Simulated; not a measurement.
# AlGa₇N₈: an alloy's bands

An alloy of AlN and GaN with 87.5 % of GaN (AlGa₇N₈, 16 atoms in one periodic arrangement; its atoms are relaxed, its cell lies between those of the end members). It has the zinc-blende structure, where AlN and GaN usually take the wurtzite one. The map gives the weight that the alloy's states hold at each wave vector k of the two-atom cell. For this picture levels are drawn 120 meV wide (full width at half height); bright means much weight. Computed with LDA (a plane-wave cutoff of 420 eV and 6 × 6 × 6 k-points). Zero is the highest filled state on the path.

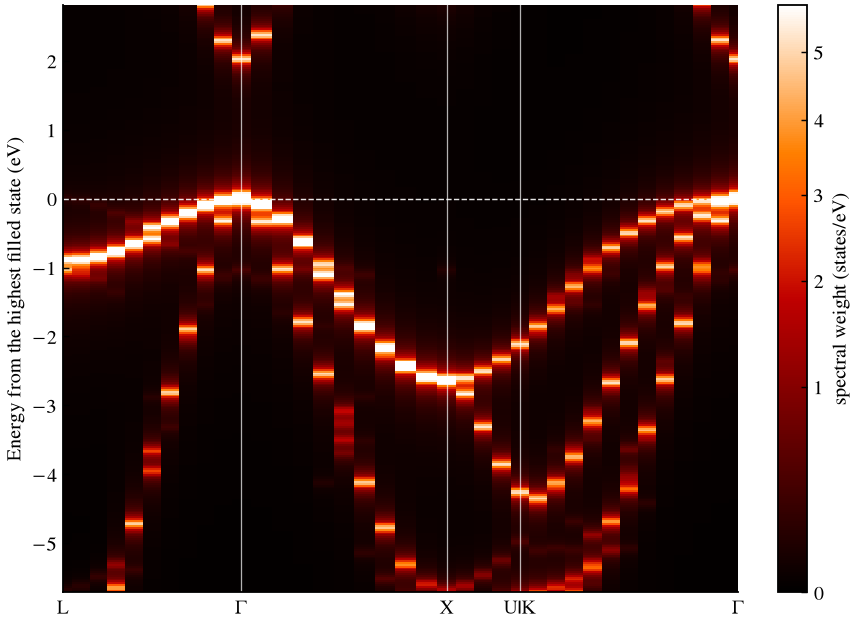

The table counts levels that hold over a fifth of a state; what lies within 0.08 eV is counted together and can hold more than one state. Of the labelled points, Γ has the lowest empty level, at 2.03 eV.

| point | highest filled level (eV) | small-cell states held | lowest empty level (eV) | small-cell states held  |
| --- | --- | --- | --- | --- |
| L | −0.87 | 1.25 | over 2.8 | – |
| Γ | 0.00 | 2.88 | 2.03 | 0.99 |
| X | −2.63 | 1.99 | over 2.8 | – |
| U | −2.12 | 0.98 | over 2.8 | – |
| K | −2.12 | 0.98 | over 2.8 | – |

One arrangement and one direction of each kind are shown; averaging over many would merge split levels into broadened bands. The functional's gaps are too small as a rule. At this cell the functional itself gives a pressure of −6 GPa. Spin–orbit coupling is left out.

The run (SCF, states at listed k-points and DOS, LDA, AlGa7N8, 16 atoms, k-mesh 6×6×6, cutoff 420 eV) took 22 s on 4 threads of Arm Neoverse V2, shared host.
